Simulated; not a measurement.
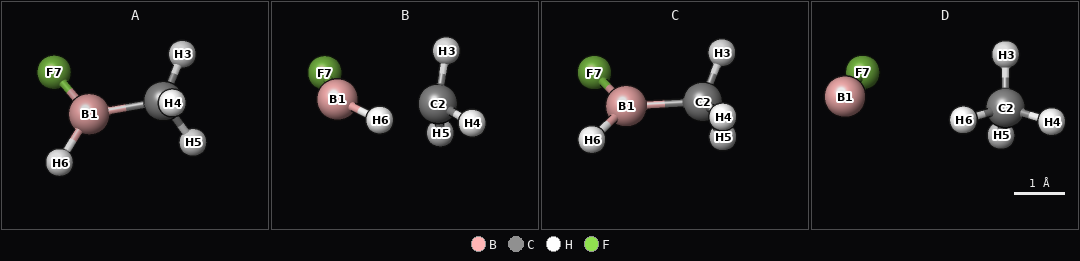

4 geometries from a converged minimum-energy path of CH4BF, shuffled. A ball-and-stick model, seen at a tilt.

Theory: RKS PBE/def2-SVP. Settings: 5 movable images; climbing image; force threshold 0.05 eV/Å; iteration limit 60; starting path through a guess of the saddle point.

Which frame is the transition state?

B. In order along the path, whose images run from 0 to 6: A (image 0, 0.00 eV), C (image 1, +0.01 eV), B (image 3, +4.21 eV), D (image 5, +2.50 eV). Breaking: B1–C2 (1.56 → 2.05 at the top → 3.71 Å), B1–H6 (1.22 → 1.24 at the top → 3.24 Å). Forming: C2–H6 (2.46 → 1.54 at the top → 1.11 Å).

Cost: of two timed runs behind this, the shorter took 30 s of wall time and the longer 1.8 min, on one thread of Arm Neoverse V1. The hosts were shared with other jobs. The program was a development build.
